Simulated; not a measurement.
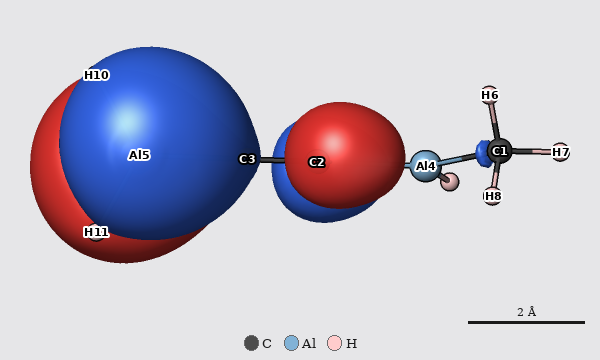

Figure. C₃H₆Al₂ (SMILES [CH3][AlH][C]#[C][AlH2]). The LUMO at ±0.08 Å⁻³ᐟ² (blue and red are the two phases), seen from one side.

Geometry: B3LYP-D3(BJ)/def2-SVP.

Method: isolated molecule in a Gaussian basis; Kohn-Sham density functional theory, functional PBE0.

Input file:

```
basis:
  gaussian:
    orbitals: def2-TZVPD
crystal:
  periodic: [false, false, false]
  atoms:
    - {symbol: C, position_ang: [-3.563309, -0.231075, -1.335458]}
    - {symbol: C, position_ang: [-0.649167, 0.972778, -0.252370]}
    - {symbol: C, position_ang: [0.532993, 0.769242, 0.046031]}
    - {symbol: Al, position_ang: [-2.487974, 1.278577, -0.719075]}
    - {symbol: Al, position_ang: [2.362739, 0.462705, 0.510683]}
    - {symbol: H, position_ang: [-3.093535, -0.716285, -2.209309]}
    - {symbol: H, position_ang: [-4.590419, 0.052992, -1.614667]}
    - {symbol: H, position_ang: [-3.627865, -1.006683, -0.551404]}
    - {symbol: H, position_ang: [-3.039420, 2.754495, -0.574652]}
    - {symbol: H, position_ang: [3.469955, 0.603861, -0.607839]}
    - {symbol: H, position_ang: [2.718531, 0.073041, 2.000259]}
output: {forces: true, orbitals: {seedname: orbitals}}
hamiltonian:
  xc: {name: PBE0}
```

Command:

```sh
dft run input.yaml --threads 2 --pin off --max-ram 4350MiB --events-out events.jsonl --progress --plain --runs-dir runs
```

### What is the character of this orbital?

Its weight (Hirshfeld) is mainly on Al5 (about 65 %), C2 (about 15 %) and C3 (about 10 %). Its energy is −1.88 eV.

Cost: the run behind this (11 atoms in its input) took 11 s (wall time) on 2 threads of Arm Neoverse V2. The host was shared, so the time is rough. The program was a development build.
